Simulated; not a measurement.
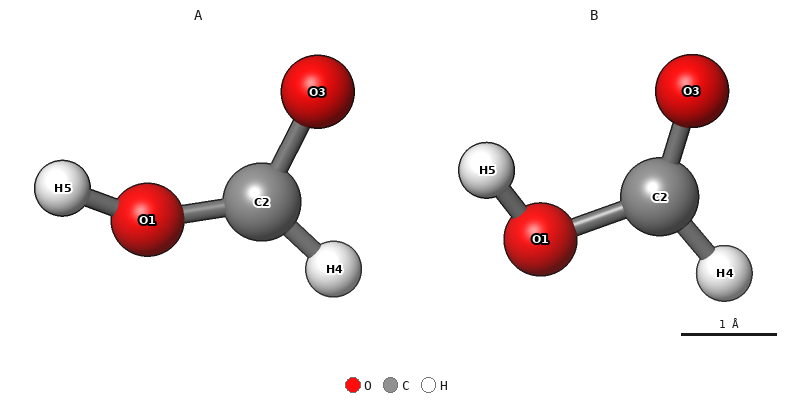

Two geometries of CH₂O₂, drawn at one scale. One is the start of a relaxation, the other its converged end. The picture is a ball-and-stick view, seen at a tilt.

The calculation used RKS PBE0/def2-SVPD. Set-up: no spin polarisation; force threshold 0.02 eV/Å; at most 50 steps.

> Which of the two is the end point?

Structure B is the relaxed one. The run was meant to prepare an end point of a later path (hydrogen shift) calculation, from a guessed geometry; whether the relaxed structure still is that end point isn't judged here. The atom that moves furthest after the best rigid fit is H5 (0.35 Å). Largest moves by element: H 0.35 Å, O 0.23 Å, C 0.08 Å. Among the contacts that change: C2–O3 1.335 → 1.198 Å, O1–C2 1.225 → 1.333 Å, C2–H4 1.066 → 1.107 Å, O1–H5 0.990 → 0.969 Å. Among the angles between lasting bonds that change: C2–O1–H5 150.1° → 108.0°, O1–C2–H4 128.4° → 110.1°, O3–C2–H4 108.6° → 124.9°. Over 8 geometry steps the energy falls by 41.3 kcal/mol. Largest force component: 7.9 eV/Å at the start, 0.014 eV/Å at the end.

Run time: the PBE0/def2-SVPD relaxation behind this (5 atoms in its input) took 12 s of wall time on one thread of Intel Xeon Platinum 8488C (Sapphire Rapids). Command: `dft run input.yaml --threads 1 --pin off --max-ram 2048MiB --backend cpu --events-out ev --progress --plain --runs-dir out`. The host was shared, and the program was a development build.
